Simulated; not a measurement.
Run report: CmP, geometry relaxation

CmP (P-6m2, 2 atoms in the cell), computed with DFT PBE+U, scalar-relativistic, plane waves, PAW, Ueff = 4 eV on Cm f, spin-polarised.

The structure was built on a prototype by a generator; it need not be a known phase. It belongs to a series of runs on one base structure; here: volume 25.097 Å³/atom. Figures and captions count atoms from 1; the log counts them from 0 in places.

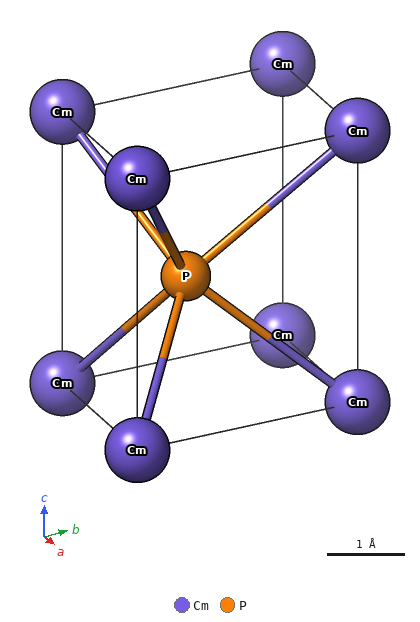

The structure as given in the input (ball-and-stick view of the cell of the calculation, seen slightly off an axis).

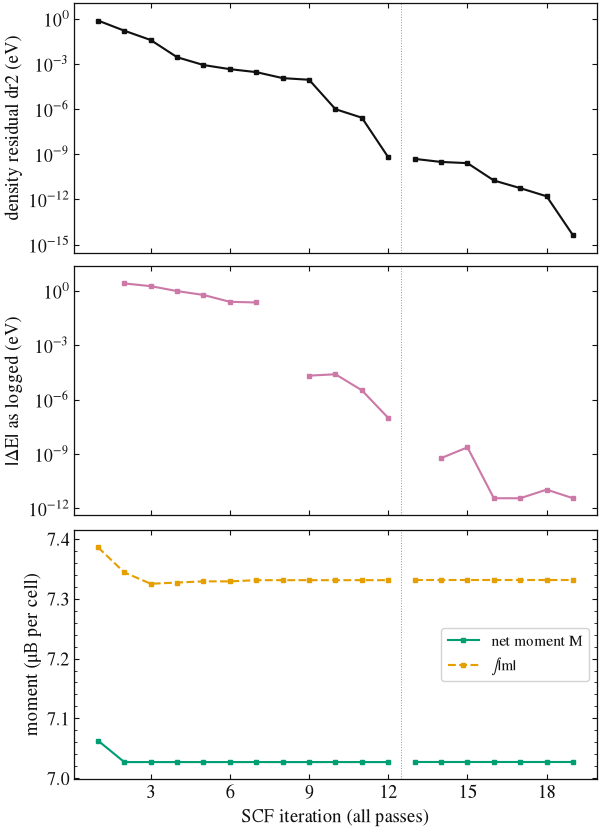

Convergence of the self-consistent field: density residual dr2, size of the energy change and magnetic moment against the SCF iteration. The dotted lines part the SCF passes of the relaxation: geometry steps, rejected trials and re-solves on a re-selected basis. The passes take 12 and 7 iterations. The net moment stays at 7.0 μB per cell.

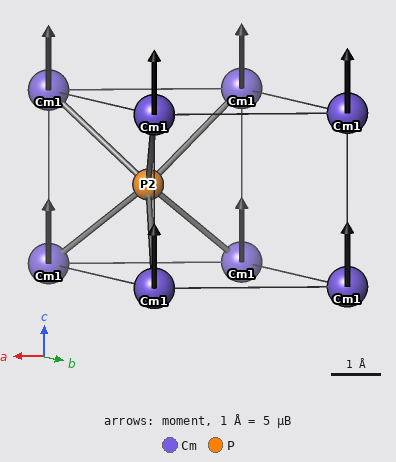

Magnetic moments of the sites as black arrows (ball-and-stick view of the cell of the calculation, seen at an oblique angle; atoms are numbered from 1 in the order of the input); small moments hardly show. The run is collinear, so the axis drawn is arbitrary. Site moments: Cm1 (6.84 μB); P2 (−0.14 μB). They are counted near the atoms and needn't add up to the moment of the cell.

The input that produced these results follows, with the program's output.

**Input**
```yaml
crystal:
  lattice:
    - [3.9962739728, 0.0, 0.0]
    - [-1.9981369864, 3.4608747809, 0.0]
    - [0.0, 0.0, 3.6292663219]
  atoms:
    - { symbol: Cm, position: [0.0, 0.0, 0.0], spin: 7.52 }
    - { symbol: P, position: [0.6666666667, 0.3333333333, 0.5] }
basis:
  ecutwfc: 420
  ecutrho_ratio: 4
kpoints:
  mp_grid: { grid: [8, 8, 8] }
hamiltonian:
  xc: pbe
  hubbard:
    sites:
      - { species: Cm, l: f, u_eff: 4.0, starting_ns: start.occupation_matrices }
    ns_hold: { iters: 6 }
scf:
  occupations: { method: gaussian, width: 0.05 }
  lower_state_search: "off"
output:
  forces: true
  stress: true
  eigenvalues: true
  populations: true
magnetization:
  spin_polarized: true
relax:
  f_tol: 0.01
  max_steps: 40
  cell: { stress_tol: 0.1, fix: [volume] }
```

Run as:
```bash
dft run input.yaml --threads 2 --pin off --max-ram 3072MiB --backend cpu --events-out ev --progress --plain --runs-dir out
```

**Output**
```
Cm: projections on atomic orbitals take those of the free atom [Xe 4f14 5d10] 5f7 6s2 6p6 6d1 7s2, of charge +0.00 (hamiltonian.pseudopotentials.projection_atoms); the dataset's partial waves leave at most 1.5e-4 of an orbital's norm unspanned inside its sphere
P: projections on atomic orbitals take those of the free atom [Ne] 3s2 3p3, of charge +0.00 (hamiltonian.pseudopotentials.projection_atoms); the dataset's partial waves leave at most 1.0e-7 of an orbital's norm unspanned inside its sphere
hamiltonian.hubbard.sites[].starting_ns: atoms 0 take their starting occupation matrices from start.occupation_matrices, whose run converged (SHA-256 )
Engine: dft, x86_64-unknown-linux-gnu
Pseudopotentials: kind: paw
Pseudopotential: Cm, paw, valence charge 18, recommended cutoff 420 eV (normal), Cm.paw
Pseudopotential: P, paw, valence charge 5, recommended cutoff 420 eV (normal), P.paw
Functional definition: PBE
  parameter kappa = 0.804
  parameter beta = 0.06672455060314922
  exchange = pbe_x(kappa = kappa, mu = beta*pi^2/3)
  correlation = pbe_c(beta = beta)
Crystal: 2 atoms, lattice volume = 50.195 Å³
Basis set: ecut = 420 eV, 961 PW (Γ), exchange–correlation on 54×54×50 points (8 copies of the dense FFT grid, shifted against one another)
Bands: 20, of which v1, the nominal top of the filled ones, is band 12 counted from 1 (11 counted from 0)
Symmetry: 12 space group operations
Space group: P-6m2 (ITA 187), of the structure as read, at distance tolerance 3.7e-5 Å
Magnetic group: BNS 187.209 (UNI 1439), of the structure as read, at distance tolerance 3.7e-5 Å
k-points: 50 of 512 (time reversal used)
Non-local potential: Cm, projectors of the file, l = 0: 3, l = 1: 2, l = 2: 2, l = 3: 3
Non-local potential: P, projectors of the file, l = 0: 2, l = 1: 2, l = 2: 2
PAW form: soft (Blöchl's): semilocal exchange-correlation on the pseudo side does not see the compensation charge
PAW one-centre angular grid: Cm, 590 points (default); XC on 64 Gauss nodes
PAW one-centre angular grid: P, 110 points (default); XC on 64 Gauss nodes
Initial density: superposition of atomic densities (chi_scale 0.1, normalization cell, long waves kept (reshape's long-wave potential 0.00 eV rms))
Starting moments: Σ|m| = 7.52 μB on 1 of 2 sites
Initial wavefunctions: pseudopotential atomic-orbital guess
Functional: x = pbe(κ = 0.804, μ = 0.2195149727645171), c = pbe(β = 0.06672455060314922)
SCF iter   1: F=—  HF=-16950.650101 eV  |F-HF|=—  |Δ(HF+E_count)|=         —  Δρ=1.26e-1 (↑1.11e-1 ↓1.26e-1)  dr2=7.64e-1  dr2_m=6.35e0  M=7.063 μB ∫|m|=7.386 μB  β_m=1.00  ethr=3.10e-3  ⟨swp⟩=6.0  Hψ=10262  notcnv=0
preconditioner: auto → none  [insulator: Δε(μ)=0.082 eV  Ē_g=12.480 eV  σ=0.050 eV  W_gap=0.52  n_scr=8 (ndim 8)  ℏωp=24.0 eV  f_vac=0.000  D(μ)=0.25/eV (n_scr^D=0)  ε∞_Penn≈4.7]
SCF iter   2: F=—  HF=-16948.079420 eV  |F-HF|=—  |Δ(HF+E_count)|=    2.57e0  Δρ=1.57e-2 (↑1.23e-2 ↓1.57e-2)  dr2=1.61e-1  dr2_m=5.17e-2  M=7.027 μB ∫|m|=7.344 μB  β_m=1.00  ethr=3.10e-3  ⟨swp⟩=2.1  Hψ=4611  notcnv=0  defer=199
SCF iter   3: F=—  HF=-16949.895358 eV  |F-HF|=—  |Δ(HF+E_count)|=    1.82e0  Δρ=5.38e-3 (↑5.38e-3 ↓4.51e-3)  dr2=3.87e-2  dr2_m=5.35e-4  M=7.027 μB ∫|m|=7.325 μB  β_m=1.00  ethr=7.00e-4  ⟨swp⟩=2.2  Hψ=3339  notcnv=0  defer=199
SCF iter   4: F=—  HF=-16950.868181 eV  |F-HF|=—  |Δ(HF+E_count)|=   9.73e-1  Δρ=2.04e-3 (↑2.04e-3 ↓1.25e-3)  dr2=2.79e-3  dr2_m=5.80e-4  M=7.027 μB ∫|m|=7.327 μB  β_m=1.00  ethr=1.68e-4  ⟨swp⟩=2.5  Hψ=3791  notcnv=0  defer=199
SCF iter   5: F=—  HF=-16951.462764 eV  |F-HF|=—  |Δ(HF+E_count)|=   5.95e-1  Δρ=1.13e-3 (↑6.50e-4 ↓1.13e-3)  dr2=8.44e-4  dr2_m=9.61e-5  M=7.027 μB ∫|m|=7.329 μB  β_m=0.30  ethr=1.21e-5  ⟨swp⟩=2.5  Hψ=3531  notcnv=0  defer=199
Mixer restart at iter 5: flushing history
spin-set hold released at iteration 5 (site moments contracting): the magnetisation degrees of freedom join the quasi-Newton model from the next iteration; the mixer history was flushed
SCF iter   6: F=—  HF=-16951.711810 eV  |F-HF|=—  |Δ(HF+E_count)|=   2.49e-1  Δρ=1.22e-3 (↑4.38e-4 ↓1.22e-3)  dr2=4.49e-4  dr2_m=1.96e-4  M=7.027 μB ∫|m|=7.329 μB  β_m=0.64  ethr=3.67e-6  ⟨swp⟩=2.5  Hψ=3555  notcnv=0  defer=199
SCF iter   7: F=—  HF=-16951.940886 eV  |F-HF|=—  |Δ(HF+E_count)|=   2.29e-1  Δρ=5.85e-4 (↑5.85e-4 ↓3.74e-4)  dr2=2.85e-4  dr2_m=7.54e-5  M=7.027 μB ∫|m|=7.331 μB  β_m=0.64  ethr=1.95e-6  ⟨swp⟩=3.5  Hψ=4138  notcnv=0  defer=199
Mixer restart at iter 7: flushing history
SCF iter   8: F=—  HF=-16951.940958 eV  |F-HF|=—  |Δ(HF+E_count)|=         —  Δρ=3.04e-4 (↑3.04e-4 ↓1.75e-4)  dr2=1.14e-4  dr2_m=1.57e-5  M=7.027 μB ∫|m|=7.331 μB  β_m=0.64  ethr=1.24e-6  ⟨swp⟩=2.0  Hψ=2909  notcnv=0  defer=199
SCF iter   9: F=—  HF=-16951.940979 eV  |F-HF|=—  |Δ(HF+E_count)|=   2.11e-5  Δρ=1.52e-4 (↑1.45e-4 ↓1.52e-4)  dr2=8.86e-5  dr2_m=8.42e-7  M=7.027 μB ∫|m|=7.331 μB  β_m=0.51  ethr=4.96e-7  ⟨swp⟩=2.0  Hψ=2824  notcnv=0  defer=199
SCF iter  10: F=—  HF=-16951.940954 eV  |F-HF|=—  |Δ(HF+E_count)|=   2.51e-5  Δρ=8.42e-5 (↑8.42e-5 ↓4.63e-5)  dr2=9.86e-7  dr2_m=1.91e-6  M=7.027 μB ∫|m|=7.331 μB  β_m=0.68  ethr=3.85e-7  ⟨swp⟩=2.2  Hψ=2759  notcnv=0  defer=199
SCF iter  11: F=—  HF=-16951.940957 eV  |F-HF|=—  |Δ(HF+E_count)|=   3.27e-6  Δρ=1.13e-5 (↑1.09e-5 ↓1.13e-5)  dr2=2.67e-7  dr2_m=4.95e-9  M=7.027 μB ∫|m|=7.331 μB  β_m=0.58  ethr=4.29e-9  ⟨swp⟩=2.0  Hψ=2947  notcnv=0  defer=199
SCF iter  12: F=-16951.940957 eV  HF=-16951.940957 eV  |F-HF|=3.88e-9  |Δ(HF+E_count)|=   9.75e-8  Δρ=1.65e-6 (↑1.65e-6 ↓1.28e-6)  dr2=6.26e-10  dr2_m=5.54e-10  M=7.027 μB ∫|m|=7.331 μB  ethr=4.35e-10  ⟨swp⟩=10.1  Hψ=9671  notcnv=0
SCF 1 converged in 12 iterations: F = -16951.940957 eV  dr2 = 6.26e-10
  greatest PAW one-centre occupation: 0.994 electrons in one spin orbital (limit 2), on the Cm atom at site 0 (counted from 0), in its partial waves of l = 0
relax step   1: F+E_penalty+E_count = -16951.94095727 eV  Δ(F+E_penalty+E_count) = +0.000e0 eV  max|allowed force component| = 2.776e-17 eV/Å  Δτ_max = 0.0000 Å  P = -0.000 GPa  Ω = 50.195 Å³  fix = [volume]  reactions: volume -0.000 GPa  (12 SCF iters, dr2 threshold 1.00e-7 eV, accepted)
Initial density: handed on by an earlier stage of this run
Starting moments: Σ|m| = 7.52 μB on 1 of 2 sites; this step starts from the density that it was given
Initial wavefunctions: pseudopotential atomic-orbital guess (no wavefunctions were taken with the density)
iter 1 solved again at ethr=3.24e-8 eV; its pass at ethr=3.10e-3 eV (dr2=7.46e-6 eV) is discarded
SCF iter   1: F=—  HF=-16951.940957 eV  |F-HF|=—  |Δ(HF+E_count)|=         —  Δρ=1.63e-6 (↑1.63e-6 ↓1.21e-6)  dr2=4.92e-10  dr2_m=6.52e-10  M=7.027 μB ∫|m|=7.331 μB  β_m=0.30  ethr=3.24e-8  ⟨swp⟩=4.1  Hψ=17146  notcnv=0
eigensolver tolerance schedule: the retry pair's looser diagonalisation over-reported the residual by 15173.59 of it (diagonalisation noise at 0.19 of the residual, at the tolerance the schedule requests for it); recorded, not acted on — ethr = c·dr2/N_el stays at c = 1.0e-1
preconditioner: auto → none  [insulator: Δε(μ)=0.121 eV  Ē_g=12.687 eV  σ=0.050 eV  W_gap=0.69  n_scr=8 (ndim 8)  ℏωp=24.0 eV  f_vac=0.000  D(μ)=0.07/eV (n_scr^D=0)  ε∞_Penn≈4.6]
SCF iter   2: F=—  HF=-16951.940957 eV  |F-HF|=—  |Δ(HF+E_count)|=  5.93e-10  Δρ=1.25e-6 (↑1.25e-6 ↓9.63e-7)  dr2=3.08e-10  dr2_m=3.09e-10  M=7.027 μB ∫|m|=7.331 μB  β_m=0.63  ethr=2.14e-12  ⟨swp⟩=3.1  Hψ=4129  notcnv=0
SCF iter   3: F=—  HF=-16951.940957 eV  |F-HF|=—  |Δ(HF+E_count)|=   2.34e-9  Δρ=4.88e-7 (↑1.56e-7 ↓4.88e-7)  dr2=2.57e-10  dr2_m=2.89e-11  M=7.027 μB ∫|m|=7.331 μB  β_m=0.56  ethr=1.34e-12  ⟨swp⟩=2.0  Hψ=3250  notcnv=0
SCF iter   4: F=—  HF=-16951.940957 eV  |F-HF|=—  |Δ(HF+E_count)|=  3.64e-12  Δρ=2.35e-7 (↑1.78e-7 ↓2.35e-7)  dr2=1.81e-11  dr2_m=8.06e-12  M=7.027 μB ∫|m|=7.331 μB  β_m=0.51  ethr=1.12e-12  ⟨swp⟩=2.0  Hψ=2697  notcnv=0
SCF iter   5: F=—  HF=-16951.940957 eV  |F-HF|=—  |Δ(HF+E_count)|=  3.64e-12  Δρ=1.69e-7 (↑8.59e-8 ↓1.69e-7)  dr2=5.60e-12  dr2_m=4.55e-12  M=7.027 μB ∫|m|=7.331 μB  β_m=0.75  ethr=1.00e-12  ⟨swp⟩=1.0  Hψ=2003  notcnv=0
SCF iter   6: F=—  HF=-16951.940957 eV  |F-HF|=—  |Δ(HF+E_count)|=  1.09e-11  Δρ=4.29e-8 (↑4.29e-8 ↓3.44e-8)  dr2=1.61e-12  dr2_m=3.16e-13  M=7.027 μB ∫|m|=7.331 μB  β_m=0.70  ethr=1.00e-12  ⟨swp⟩=1.0  Hψ=2003  notcnv=0
SCF iter   7: F=-16951.940957 eV  HF=-16951.940957 eV  |F-HF|=3.64e-12  |Δ(HF+E_count)|=  3.64e-12  Δρ=1.42e-8 (↑1.29e-8 ↓1.42e-8)  dr2=4.11e-15  dr2_m=8.14e-14  M=7.027 μB ∫|m|=7.331 μB  ethr=1.00e-12  ⟨swp⟩=3.2  Hψ=6460  notcnv=0
SCF 2 converged in 7 iterations: F = -16951.940957 eV  dr2 = 4.11e-15
relax step   2: F+E_penalty+E_count = -16951.94095727 eV  Δ(F+E_penalty+E_count) = -4.657e-10 eV  max|allowed force component| = 6.476e-17 eV/Å  Δτ_max = 0.0000 Å  P = +0.000 GPa  Ω = 50.195 Å³  fix = [volume]  reactions: volume +0.000 GPa  stress off target by 3.89e-2 GPa on what of the cell is left free  SCF on the basis re-selected at this cell (its energy is not comparable with the rows above)  (7 SCF iters)
basis re-selected at this cell: Δ(F+E_penalty+E_count) = -4.657e-10 eV, ΔP = +0.000 GPa vs the last step (what re-selecting the basis moved, of the pressure what is left beyond the Pulay correction that the steps carried, after the strain that the cell walked since its last selection, with what the two solves' SCF thresholds leave and, on support functions, any second-order correction that the steps lacked; it is no measure of the basis error at this ecutwfc). This SCF's stress stands 3.89e-2 GPa from its target on what of the cell is left free (relax.cell.stress_tol is 1.00e-1 GPa) and its largest allowed force component is 6.48e-17 eV/Å (relax.f_tol is 1.00e-2 eV/Å): within both
SCF converged after 7 iterations
Stability not checked: this state was not tested for a lower state beside it, because at the end of the SCF the Hubbard occupations were still held fixed (held_rows; see scf.lower_state_search)
Magnetization: 7.0274 μB (15.0137 up, 7.9863 down)
Absolute magnetization: 7.3314 μB (∫|ρ↑−ρ↓|, with the PAW one-centre terms)
Spin contamination: 0.0562 ħ² per cell (⟨S²⟩ above its minimum at these occupations)
Per-site moments (μB) at R_I (Å): [(6.838773365334187, 1.2108329834056806), (-0.14121172165496, 1.2108329834056806)]
Free energy (F): -16951.940957 eV
Harris-Foulkes:  -16951.940957 eV  (|F-HF|=3.64e-12)
Internal energy: -16951.940864 eV  (E = F + TS)
E sigma→0 (E₀):  -16951.940911 eV
Entropy (-TS):   -0.000093 eV (-0.047 meV/atom)
Fermi energy:    11.563573 eV
--- Per-component energies (eV) ---
  E_band       = -19.488100
  E_kinetic    = 426.665166
  E_local      = -2066.095292  (includes V_loc(G=0)·N_el)
  E_nonlocal   = 813.802335
  E_hartree    = 778.615791
  E_xc         = -238.280348
  E_vxc        = -253.920889  (∫ρ·V_xc dr)
  E_hubbard    = 0.215253  (on-site DFT+U / exact-exchange correction)
  E_vhub       = -13.700608  (the Hubbard potential's part of the band-sum identity)
  E_paw        = -14474.157388  (= ΣΔE_a)
  E_vpaw       = -483.470398  (= ΣTr[D̂ρ^β])
  E_aug_tail   = 0.000004  (compensation charges beyond the density's cutoff)
  E_ewald      = -2192.706384
  E_smearing   = -0.000093  (= −TS)
  E_closure    = 0.000000  (closes the sum)
  Σ components = -16951.940957   (vs F -16951.940957, Δ=0.00e0)
  E_U(N_0), held occupations = 0.215245065 eV
--- Specified on-site occupations, and those of the state reported ---
  electrons in the specified blocks: 7.0657 specified, 7.0656 found
  site 0 (l=f) ↓: largest change of an orbital's occupation 0.0001; electrons 0.0878 specified, 0.0873 found; spectral distance 0.0002
  site 0 (l=f) ↑: largest change of an orbital's occupation 0.0001; electrons 6.9779 specified, 6.9783 found; spectral distance 0.0001
--- Forces (eV/Å), atoms counted from 1 ---
  atom   1  Cm     0.00000000     0.00000000     0.00000000
  atom   2  P      0.00000000     0.00000000     0.00000000
  max |Σ_I F_I| component: 1.67e-16 eV/Å
--- Stress (GPa, compression-positive) ---
       -0.019388       0.000000       0.000000
        0.000000      -0.019388       0.000000
        0.000000       0.000000       0.038901
  P = ⅓ Tr σ = 0.0000 GPa (0.000 kbar)
--- Band table (eV; the first three rows and the last of 100) ---
  k-point 0 ↑: bands = ["-40.2085", "-10.0228", "-10.0228", "-9.8218", "1.1648", "6.4630", "6.5562", "6.5562", "6.6408", "6.6408", "6.6469", "6.7249", "10.3265", "10.3265", "10.9325", "12.5993", "14.0990", "16.1190", "16.1190", "16.6995"]
  k-point 1 ↑: bands = ["-40.2065", "-10.0145", "-10.0145", "-9.9111", "1.3835", "6.4617", "6.5693", "6.5693", "6.6009", "6.6291", "6.6291", "6.7253", "10.2809", "10.4625", "10.4625", "12.7554", "14.8175", "14.8394", "14.8394", "17.6142"]
  k-point 2 ↑: bands = ["-40.2017", "-10.1182", "-9.9944", "-9.9944", "1.9645", "6.4058", "6.5314", "6.5314", "6.5512", "6.6791", "6.6791", "6.7265", "8.8502", "10.7948", "10.7948", "13.6623", "13.6623", "13.9621", "15.7891", "17.0622"]
  k-point 49 ↓: bands = ["-36.3503", "-7.5758", "-7.5011", "-7.3801", "2.6833", "8.4683", "9.0764", "11.0831", "13.7197", "14.2279", "14.3087", "14.4573", "14.6065", "14.6264", "14.7184", "14.9127", "16.4495", "17.6166", "19.0781", "20.2775"]
Occupation matrices written to [file]
--- Relaxed structure (1 steps of the walk, 1 accepted, 1 SCFs on fresh bases) ---
  F+E_penalty+E_count = -16951.94095727 eV   max|allowed force component| = 6.476e-17 eV/Å   (the final SCF, on the basis selected at the relaxed cell)
  cell:  # Å, volume = 50.1949 Å³
    - [3.996273972784202, 0.0, 0.0]
    - [-1.998136986392101, 3.4608747809136813, 0.0]
    - [0.0, 0.0, 3.6292663219]
  atoms:
    - { symbol: Cm, position: [-3.700743415524895e-17, 0.0, 0.0] }
    - { symbol: P, position: [0.6666666666666667, 0.33333333333333337, 0.5] }
--- Löwdin populations: 2 sites ---
  site symbol       q [e]    m [muB]
     0     Cm     17.7005     7.2308
     1      P      5.2551    -0.2121
  spilling = 0.001931 (of n_electrons = 23.000000)
```

**File populations.tsv**
```
# site	symbol	l	j	q_up	q_dn
# orbitals = lowdin
# n_electrons = 23.000000
# spilling = 0.001931
# projection_atom_Cm: [Xe 4f14 5d10] 5f7 6s2 6p6 6d1 7s2
# projection_atom_P: [Ne] 3s2 3p3
0	Cm	0_6S	-	0.980772	0.983226
0	Cm	0_7S	-	0.276668	0.240286
0	Cm	1_6P	-	2.984967	2.978733
0	Cm	2_6D	-	1.243640	0.941531
0	Cm	3_5F	-	6.979620	0.091077
1	P	0_3S	-	0.709101	0.723787
1	P	1_3P	-	1.812381	2.009789
```

**Trajectory as extended XYZ (Å, eV, eV/Å), 2 frames, from step=1 to step=2**
```
2
Lattice="3.9963 0.0000 0.0000 -1.9981 3.4609 0.0000 0.0000 0.0000 3.6293" Properties=species:S:1:pos:R:3:forces:R:3 step=1 energy=-16951.94096 pressure_GPa=-0.00
Cm    0.0000    0.0000    0.0000    0.0000   0.0000   0.0000
P     1.9981    1.1536    1.8146    0.0000   0.0000   0.0000
2
Lattice="3.9963 0.0000 0.0000 -1.9981 3.4609 0.0000 0.0000 0.0000 3.6293" Properties=species:S:1:pos:R:3:forces:R:3 step=2 energy=-16951.94096 pressure_GPa=0.00
Cm    0.0000    0.0000    0.0000    0.0000   0.0000   0.0000
P     1.9981    1.1536    1.8146    0.0000   0.0000   0.0000
```

**Key numbers**

- outcome: converged
- space group (tolerance 0.01 Å): P-6m2 (187)
- electrons treated: 23
- free energy: −16951.9410 eV
- Fermi energy: 11.564 eV
- gap on the k-point mesh: none (metallic)
- net moment of the cell: 7.03 μB
- integrated absolute moment: 7.33 μB
- pressure: 0.00 GPa
- final volume: 50.19 Å³
- largest force (length of the vector) at the end: under 0.001 eV/Å
- final cell: a = 3.996 Å, b = 3.996 Å, c = 3.629 Å, α = 90.00°, β = 90.00°, γ = 120.00°
- hardware: 2 threads of Intel Xeon (Sapphire Rapids), 128 GiB of memory available, shared host
- wall time: 14 s (CPU time 25 s)
- peak memory: 0.58 GiB

**Notes**

The electronic state found may not be the lowest one. DFT+U on an f shell has many self-consistent states, and spin–orbit coupling is left out here.
